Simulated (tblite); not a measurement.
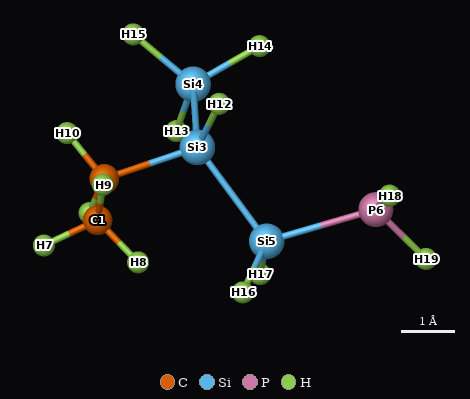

Figure 1. The structure as given in the input (ball-and-stick view, seen at a tilt; atoms are numbered from 1 in the order of the input).

## Geometry relaxation of C₂H₁₃PSi₃ (part 1 of 3)

- system: C₂H₁₃PSi₃
- method: GFN2-xTB geometry optimisation, gas phase (tblite 0.8.0)

It belongs to a series of runs on one base structure; here: H on Si replaced by C2H5.

## Output
```
step      E/eV     max force
  0    -504.53373    1.851
  1    -504.75384    1.529
  2    -505.04549    1.313
  3    -505.20317    1.084
  4    -505.35032    0.890
  5    -505.39813    0.566
  6    -505.44064    0.527
  7    -505.45726    0.485
  8    -505.49488    0.548
  9    -505.51756    0.464
 10    -505.53745    0.393
 11    -505.55487    0.365
 12    -505.56950    0.332
 13    -505.57914    0.319
 14    -505.58638    0.194
 15    -505.59089    0.183
 16    -505.59431    0.152
 17    -505.59692    0.168
 18    -505.59885    0.146
 19    -505.60055    0.136
 20    -505.60236    0.143
 21    -505.60425    0.107
 22    -505.60569    0.081
 23    -505.60645    0.053
 24    -505.60692    0.059
 25    -505.60746    0.077
 26    -505.60823    0.099
 27    -505.60923    0.086
 28    -505.61023    0.066
 29    -505.61099    0.055
 30    -505.61157    0.059
 31    -505.61215    0.081
 32    -505.61280    0.092
 33    -505.61346    0.078
 34    -505.61411    0.070
 35    -505.61480    0.079
 36    -505.61562    0.076
 37    -505.61647    0.075
 38    -505.61709    0.053
 39    -505.61744    0.042
 40    -505.61768    0.037
 41    -505.61795    0.045
 42    -505.61832    0.056
 43    -505.61878    0.055
 44    -505.61927    0.047
 45    -505.61970    0.041
 46    -505.62005    0.035
 47    -505.62033    0.043
 48    -505.62059    0.053
 49    -505.62086    0.056
 50    -505.62114    0.047
 51    -505.62146    0.045
 52    -505.62188    0.052
 53    -505.62240    0.066
 54    -505.62295    0.066
 55    -505.62338    0.046
 56    -505.62369    0.050
 57    -505.62400    0.046
 58    -505.62441    0.066
 59    -505.62482    0.059
 60    -505.62510    0.040
 61    -505.62526    0.040
 62    -505.62543    0.040
 63    -505.62568    0.066
 64    -505.62595    0.071
 65    -505.62628    0.047
 66    -505.62652    0.027
 67    -505.62662    0.024
 68    -505.62673    0.033
 69    -505.62692    0.043
 70    -505.62717    0.055
 71    -505.62747    0.046
 72    -505.62777    0.044
 73    -505.62807    0.038
 74    -505.62841    0.047
 75    -505.62879    0.055
 76    -505.62916    0.043
 77    -505.62945    0.038
 78    -505.62972    0.037
 79    -505.62983    0.067
 80    -505.63031    0.063
 81    -505.63070    0.050
 82    -505.63185    0.067
 83    -505.63215    0.075
 84    -505.63251    0.054
 85    -505.63265    0.024
 86    -505.63275    0.033
 87    -505.63288    0.032
 88    -505.63307    0.030
 89    -505.63321    0.030
 90    -505.63335    0.026
 91    -505.63344    0.022
 92    -505.63351    0.019
 93    -505.63357    0.022
 94    -505.63366    0.022
 95    -505.63379    0.026
 96    -505.63394    0.029
 97    -505.63413    0.033
 98    -505.63431    0.022
 99    -505.63448    0.030
100    -505.63462    0.028
101    -505.63476    0.025
102    -505.63496    0.031
103    -505.63524    0.035
104    -505.63563    0.035
105    -505.63593    0.032
106    -505.63612    0.037
107    -505.63627    0.030
108    -505.63647    0.027
109    -505.63668    0.047
110    -505.63689    0.060
111    -505.63715    0.064
112    -505.63751    0.052
113    -505.63792    0.041
114    -505.63819    0.034
115    -505.63826    0.047
116    -505.63843    0.030
117    -505.63856    0.028
118    -505.63887    0.026
119    -505.63913    0.034
120    -505.63946    0.046
121    -505.63961    0.034
122    -505.63976    0.026
123    -505.63986    0.024
124    -505.64001    0.027
125    -505.64024    0.041
126    -505.64056    0.043
127    -505.64096    0.048
128    -505.64142    0.053
129    -505.64180    0.106
130    -505.64243    0.054
131    -505.64305    0.062
132    -505.64361    0.052
133    -505.64415    0.056
134    -505.64473    0.064
135    -505.64531    0.067
136    -505.64595    0.086
137    -505.64648    0.078
138    -505.64689    0.097
139    -505.64742    0.089
140    -505.64808    0.067
141    -505.64878    0.055
142    -505.64911    0.062
143    -505.64963    0.054
144    -505.65006    0.066
145    -505.65060    0.063
146    -505.65080    0.064
147    -505.65142    0.055
148    -505.65173    0.049
149    -505.65214    0.052
150    -505.65228    0.034
151    -505.65245    0.030
152    -505.65258    0.037
153    -505.65270    0.034
154    -505.65279    0.024
155    -505.65286    0.016
156    -505.65291    0.017
157    -505.65295    0.016
158    -505.65298    0.016
159    -505.65301    0.013
160    -505.65304    0.014
161    -505.65307    0.013
162    -505.65311    0.017
163    -505.65315    0.016
164    -505.65320    0.016
165    -505.65326    0.016
166    -505.65331    0.017
167    -505.65338    0.020
168    -505.65347    0.024
169    -505.65355    0.023
170    -505.65360    0.013
171    -505.65363    0.013
172    -505.65366    0.012
173    -505.65369    0.016
174    -505.65372    0.013
175    -505.65375    0.013
176    -505.65377    0.013
177    -505.65380    0.014
178    -505.65382    0.013
179    -505.65384    0.010
180    -505.65386    0.012
181    -505.65389    0.018
182    -505.65393    0.028
183    -505.65399    0.030
184    -505.65404    0.018
185    -505.65407    0.010
186    -505.65409    0.012
187    -505.65411    0.014
188    -505.65412    0.012
189    -505.65414    0.008
```

## Trajectory as extended XYZ (Å, eV, eV/Å), 25 of the 190 frames kept, from step=0 to step=189
```
19
Properties=species:S:1:pos:R:3:forces:R:3 step=0 energy=-504.53373
C    -1.6511   -1.9096    0.6786   -0.6830  -0.7710   0.3350
C    -1.7377   -0.5230    0.0690   -0.5050   0.0770  -0.1190
Si   -0.2270    0.5167    0.4926   -0.5380   0.6330   0.9580
Si   -0.6208    2.5327   -0.4392   -0.5450   0.6040   0.1280
Si    1.5603   -0.4773   -0.3622    0.9430  -1.3400  -0.5680
P     3.3449    0.2473    0.6766    0.8650   1.5740   0.4470
H    -2.4775   -2.5288    0.2419    0.7310   0.2510   0.5880
H    -0.6832   -2.4124    0.4727   -0.7180   0.3730   0.0370
H    -1.7758   -1.8630    1.7906    0.0510  -0.0740  -0.9810
H    -2.6665    0.0026    0.3949    0.5410  -0.5300  -0.2160
H    -1.7926   -0.6093   -1.0309   -0.0780  -0.0020   0.3810
H    -0.1020    0.6049    1.9567   -0.1090  -0.0510   0.1260
H    -0.6362    2.4002   -1.8940    0.0390   0.2250  -0.0720
H     0.3674    3.4953    0.0403   -0.1150   0.1470  -0.1970
H    -1.9879    2.9149   -0.0036    0.3360   0.1920  -0.2230
H     1.3960   -1.9136   -0.1555    0.1870  -0.3550  -0.2490
H     1.6505   -0.2366   -1.8110    0.2800  -0.0430   0.1390
H     3.4867   -0.2864    2.0159    0.2390  -0.2520  -1.5470
H     4.5426    0.0543   -0.1106   -0.9200  -0.6560   1.0330
19
Properties=species:S:1:pos:R:3:forces:R:3 step=8 energy=-505.49488
C    -1.6903   -1.9392    0.6862   -0.0410   0.0720  -0.0410
C    -1.7475   -0.5376    0.0831    0.0350  -0.1000   0.0390
Si   -0.2106    0.5183    0.5431   -0.5100   0.1610   0.1180
Si   -0.6541    2.5714   -0.4192   -0.0360   0.1680  -0.0210
Si    1.6330   -0.5331   -0.3144    0.1640  -0.2630  -0.1910
P     3.3566    0.5025    0.6730    0.1100   0.0040   0.0180
H    -2.4887   -2.5720    0.2927    0.0760   0.0530   0.0810
H    -0.7308   -2.4072    0.4522   -0.2260   0.0000   0.0850
H    -1.7999   -1.8754    1.7703    0.0550  -0.0880  -0.1430
H    -2.6738   -0.0442    0.3961    0.1510  -0.0810  -0.0420
H    -1.7897   -0.6131   -1.0100   -0.0220  -0.0160   0.1490
H    -0.1445    0.5918    2.0204   -0.0530  -0.0300  -0.0110
H    -0.6306    2.4773   -1.8894   -0.0020   0.0700   0.1320
H     0.3362    3.5748   -0.0154   -0.1280   0.0200  -0.0700
H    -2.0004    3.0339   -0.0456    0.1450   0.0840  -0.0690
H     1.5364   -2.0035   -0.2178    0.3240   0.0490   0.0180
H     1.7589   -0.2752   -1.7590    0.1230  -0.0070   0.0590
H     3.5137   -0.3581    1.7326   -0.1850  -0.0390   0.1550
H     4.4164   -0.1024    0.0439    0.0190  -0.0550  -0.2640
19
Properties=species:S:1:pos:R:3:forces:R:3 step=16 energy=-505.59431
C    -1.7095   -1.9572    0.6952    0.0180   0.0360  -0.0100
C    -1.7555   -0.5565    0.0939    0.0080  -0.0360   0.0110
Si   -0.2461    0.5371    0.5537   -0.0870  -0.0850  -0.0550
Si   -0.6657    2.6171   -0.4081    0.0100   0.0490  -0.0160
Si    1.6382   -0.5420   -0.3066    0.1030  -0.0260  -0.0590
P     3.3823    0.4964    0.6593   -0.0620  -0.0260  -0.0310
H    -2.5199   -2.5786    0.3129    0.0200   0.0470   0.0460
H    -0.7661   -2.4451    0.4556   -0.0410  -0.0110  -0.0180
H    -1.7967   -1.9059    1.7788   -0.0120  -0.0090  -0.0300
H    -2.6827   -0.0679    0.4014    0.0450  -0.0280  -0.0180
H    -1.7965   -0.6346   -0.9964   -0.0250  -0.0210   0.0590
H    -0.1959    0.5768    2.0371   -0.0130   0.0070  -0.0710
H    -0.6302    2.5259   -1.8730   -0.0030  -0.0120   0.0170
H     0.3047    3.6466   -0.0416    0.0050   0.0050   0.0340
H    -1.9949    3.1403   -0.0752    0.0150   0.0140   0.0120
H     1.7588   -2.0160   -0.2147    0.0420   0.1350   0.0550
H     1.8504   -0.2887   -1.7428   -0.0430   0.0120   0.0210
H     3.4392   -0.3743    1.7264    0.0740   0.0060  -0.0030
H     4.3762   -0.1641   -0.0331   -0.0540  -0.0570   0.0560
19
Properties=species:S:1:pos:R:3:forces:R:3 step=24 energy=-505.60692
C    -1.7122   -1.9634    0.7002   -0.0110   0.0060  -0.0110
C    -1.7594   -0.5688    0.0906   -0.0130  -0.0060  -0.0200
Si   -0.2542    0.5333    0.5220   -0.0250  -0.0310   0.0010
Si   -0.6622    2.6312   -0.4049   -0.0070   0.0180  -0.0150
Si    1.6453   -0.5282   -0.3195    0.0570  -0.0090   0.0120
P     3.3859    0.4959    0.6608    0.0250   0.0040  -0.0180
H    -2.5355   -2.5718    0.3296   -0.0090  -0.0230   0.0250
H    -0.7792   -2.4630    0.4465   -0.0190  -0.0090   0.0030
H    -1.7913   -1.9110    1.7837    0.0310   0.0090  -0.0090
H    -2.6814   -0.0776    0.4041   -0.0010  -0.0010  -0.0060
H    -1.8156   -0.6590   -0.9961   -0.0260  -0.0150  -0.0140
H    -0.2104    0.5772    2.0009    0.0080   0.0070   0.0150
H    -0.6307    2.5301   -1.8682    0.0090   0.0300  -0.0070
H     0.3064    3.6575   -0.0231    0.0140  -0.0180   0.0090
H    -1.9859    3.1646   -0.0706   -0.0070   0.0070   0.0140
H     1.8178   -1.9872   -0.1804   -0.0170   0.0310  -0.0100
H     1.8430   -0.2783   -1.7582   -0.0050  -0.0130   0.0360
H     3.4588   -0.3677    1.7332   -0.0260   0.0200   0.0020
H     4.3508   -0.2043   -0.0276    0.0230  -0.0080  -0.0070
19
Properties=species:S:1:pos:R:3:forces:R:3 step=32 energy=-505.61280
C    -1.7191   -1.9711    0.6996   -0.0020  -0.0160   0.0160
C    -1.7717   -0.5849    0.0735   -0.0210   0.0110  -0.0080
Si   -0.2669    0.5225    0.4980    0.0040   0.0340   0.0280
Si   -0.6640    2.6345   -0.4063   -0.0070   0.0150   0.0000
Si    1.6614   -0.5083   -0.3085    0.0040  -0.0740  -0.0550
P     3.4192    0.5068    0.6484   -0.0040  -0.0070  -0.0230
H    -2.5553   -2.5846    0.3677   -0.0180   0.0130   0.0020
H    -0.7980   -2.4828    0.4297    0.0080  -0.0040  -0.0120
H    -1.7648   -1.8981    1.7831    0.0230  -0.0040   0.0260
H    -2.6866   -0.0860    0.3947   -0.0320  -0.0040   0.0220
H    -1.8522   -0.6856   -1.0101    0.0410  -0.0050  -0.0290
H    -0.2154    0.5811    1.9785   -0.0300  -0.0130  -0.0120
H    -0.6243    2.5668   -1.8719   -0.0080   0.0270   0.0140
H     0.3220    3.6364    0.0000   -0.0070  -0.0270   0.0020
H    -1.9804    3.1799   -0.0549    0.0250  -0.0050  -0.0110
H     1.8281   -1.9674   -0.1637   -0.0090   0.0230   0.0020
H     1.8358   -0.2779   -1.7528    0.0260   0.0030   0.0210
H     3.4543   -0.3363    1.7403    0.0070   0.0290  -0.0060
H     4.3679   -0.2358   -0.0225    0.0000   0.0010   0.0240
19
Properties=species:S:1:pos:R:3:forces:R:3 step=39 energy=-505.61744
C    -1.7231   -1.9753    0.7048    0.0060  -0.0170   0.0040
C    -1.7852   -0.5957    0.0632    0.0130  -0.0130   0.0090
Si   -0.2798    0.5175    0.4791    0.0230  -0.0080   0.0180
Si   -0.6646    2.6384   -0.4080    0.0040  -0.0010   0.0170
Si    1.6660   -0.5111   -0.3149   -0.0260  -0.0010  -0.0060
P     3.4338    0.5119    0.6160    0.0070   0.0200   0.0140
H    -2.5795   -2.5819    0.4134   -0.0050   0.0110   0.0020
H    -0.8194   -2.5003    0.4035    0.0090  -0.0070  -0.0030
H    -1.7241   -1.8903    1.7892    0.0160   0.0010  -0.0040
H    -2.7058   -0.1058    0.3854    0.0200   0.0240  -0.0280
H    -1.8589   -0.7089   -1.0205   -0.0090   0.0000   0.0100
H    -0.2454    0.5735    1.9611   -0.0060  -0.0060  -0.0210
H    -0.6258    2.6231   -1.8731   -0.0030  -0.0070  -0.0120
H     0.3415    3.6047    0.0279    0.0100   0.0140   0.0110
H    -1.9709    3.1961   -0.0453   -0.0010   0.0050   0.0040
H     1.8307   -1.9656   -0.1468   -0.0100  -0.0070  -0.0210
H     1.8557   -0.2749   -1.7554   -0.0010  -0.0300   0.0000
H     3.4544   -0.2798    1.7451   -0.0150   0.0240   0.0120
H     4.3906   -0.2664   -0.0020   -0.0310  -0.0020  -0.0060
19
Properties=species:S:1:pos:R:3:forces:R:3 step=47 energy=-505.62033
C    -1.7194   -1.9789    0.7086   -0.0010   0.0080  -0.0080
C    -1.7806   -0.6032    0.0562    0.0010  -0.0050  -0.0100
Si   -0.2796    0.5150    0.4679    0.0190  -0.0200   0.0230
Si   -0.6579    2.6437   -0.4026   -0.0020  -0.0080   0.0220
Si    1.6661   -0.5162   -0.3198   -0.0420   0.0020  -0.0070
P     3.4278    0.5260    0.5995    0.0030   0.0040  -0.0020
H    -2.5936   -2.5730    0.4443    0.0150   0.0030   0.0110
H    -0.8311   -2.5182    0.3847   -0.0170   0.0080  -0.0030
H    -1.6861   -1.8896    1.7925   -0.0030   0.0160  -0.0210
H    -2.6981   -0.1011    0.3681    0.0020  -0.0230   0.0160
H    -1.8577   -0.7269   -1.0255    0.0110  -0.0060  -0.0130
H    -0.2658    0.5625    1.9509    0.0220   0.0040  -0.0190
H    -0.6286    2.6477   -1.8675    0.0160  -0.0090  -0.0180
H     0.3556    3.5938    0.0514    0.0100   0.0190  -0.0030
H    -1.9601    3.2068   -0.0356   -0.0110   0.0070   0.0190
H     1.8200   -1.9717   -0.1550    0.0090  -0.0150   0.0170
H     1.8659   -0.3013   -1.7621   -0.0100  -0.0010  -0.0080
H     3.4401   -0.2218    1.7587   -0.0240   0.0120  -0.0060
H     4.3733   -0.2848    0.0083    0.0010   0.0040   0.0080
```

The GFN2-xTB geometry optimisation behind this (19 atoms in its input) took 3.1 s (wall time) on one thread of Arm Neoverse N1, with a peak memory of 0.18 GiB. The host was shared, so the time is rough.
